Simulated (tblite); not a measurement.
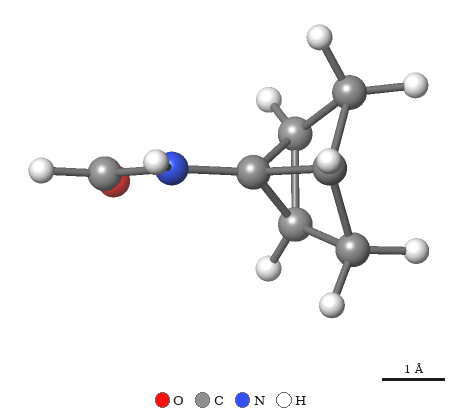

C$_{7}$H$_{9}$NO (charge +1, multiplicity 2), before the relaxation. The picture is a ball-and-stick view, seen face on.

Computed with tblite, GFN2-xTB geometry optimisation, gas phase.

```xyz
18

O     2.8584    0.7198   -0.0205
C     2.5545    0.1023    1.0164
N     1.2252   -0.3301    1.3302
C     0.1512   -0.0738    0.4873
C    -1.2704   -0.4303    0.6345
C    -1.5743    1.0384    0.4815
C    -0.2377    1.1104   -0.2595
C     0.0333   -0.1630   -0.9597
C    -1.0768   -1.1929   -0.6754
H     3.3498   -0.1428    1.7547
H     1.0938   -0.8514    2.2450
H    -1.6403   -0.9715    1.4771
H    -1.5988    1.6218    1.4332
H    -2.3767    1.2468   -0.2496
H     0.3046    2.0264   -0.3637
H     0.7968   -0.3500   -1.6660
H    -0.6600   -2.1941   -0.4758
H    -1.9414   -1.1597   -1.3729
```

Question: What does the optimiser find from here?

Answer: After 44 geometry steps the energy has fallen by 109.8 kJ/mol. H17 moves most after the best rigid fit: 0.29 Å. Largest moves by element: H 0.29 Å, C 0.18 Å, N 0.13 Å, O 0.09 Å. Among the contacts that change: C4–C7 1.453 → 1.581 Å, O1–C2 1.245 → 1.190 Å, C4–C5 1.473 → 1.522 Å, N3–H11 1.061 → 1.016 Å. Bond angles that change, for instance: C6–C5–C9 115.1° → 102.0°, C7–C6–H14 107.8° → 115.3°, O1–C2–H10 119.2° → 126.3°. The run took 0.31 s on 1 thread of Arm Neoverse V1 (shared host).

Final geometry:

```xyz
18

O     2.7731    0.7121   -0.0211
C     2.6005    0.1406    1.0078
N     1.3294   -0.3106    1.4055
C     0.2330   -0.1360    0.6384
C    -1.2435   -0.4950    0.7233
C    -1.5765    0.9782    0.4026
C    -0.2210    1.0821   -0.2614
C     0.0533   -0.1971   -0.9305
C    -1.1271   -1.1120   -0.6872
H     3.3685   -0.1032    1.7505
H     1.2258   -0.7907    2.2950
H    -1.7186   -1.0230    1.5393
H    -1.6684    1.6093    1.2824
H    -2.4316    1.1259   -0.2590
H     0.3717    1.9679   -0.4211
H     0.8647   -0.3331   -1.6267
H    -0.8541   -2.1638   -0.6844
H    -1.9879   -0.9454   -1.3366
```

The end point in the same view:

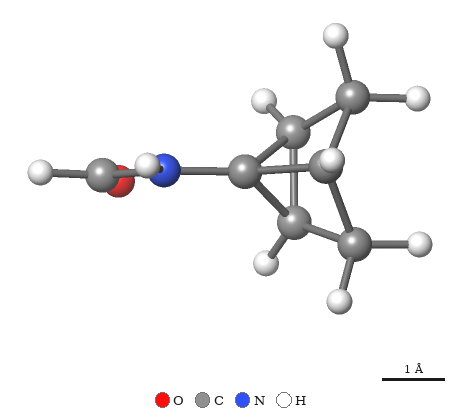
